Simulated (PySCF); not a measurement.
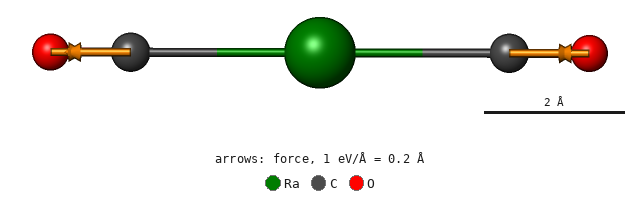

Starting geometry of RaC₂O₂ (charge +2) with the computed forces as orange arrows. A ball-and-stick model, seen face on.

The calculation used PySCF 2.14.0, RKS TPSS, Ra CRENBL with ECP78, C def2-SVP, O def2-SVP; non-relativistic Hamiltonian with scalar-relativistic core potentials; density fitting.

Input
```
mol = gto.M(atom='''
Ra     0.00000     0.00000     0.00000
C      0.00000     0.00000     2.71400
O      0.00000     0.00000     3.86400
C      0.00000     0.00000    -2.71400
O      0.00000     0.00000    -3.86400''',
    basis={'Ra': 'CRENBL', 'C': 'def2-SVP', 'O': 'def2-SVP'},
    ecp={'Ra': 'CRENBL'},
    charge=2, spin=0)
mf = dft.RKS(mol, xc='TPSS')
mf.grids.atom_grid = (50, 194)  # f atoms: at least (60, 302), unpruned
mf = mf.density_fit()  # Ra AutoAux, C def2-universal-JKFIT, O def2-universal-JKFIT
mf.conv_tol = 1e-08; mf.max_cycle = 55
mf.kernel(dm0)
# quasi-Newton relaxation in Cartesian coordinates to a largest gradient under 0.00045 Eh/bohr, steps kept in the point group
```

Launched with:
```bash
OMP_NUM_THREADS=2 python run.py
```

> What follows when this structure is relaxed?

It isn't relaxed: the largest force vector, on C atoms, is 4.80 eV/Å. The final displacements follow the starting forces only in part (cosine between the two patterns 0.32). The largest moves after the best rigid fit, 0.46 Å, are those of C2 and C4. Largest moves by element: C 0.46 Å, O 0.44 Å. Ra stays in place. Some distances before and after: Ra1–C2 2.714 → 3.172 Å, C2–O3 1.150 → 1.129 Å. The energy falls by 0.854 eV in 6 geometry steps. The largest force component goes from 4.8 to 0.0031 eV/Å. Cost: 18 s on 2 threads of Arm Neoverse V1, with other jobs on the host, peak memory 0.54 GiB.
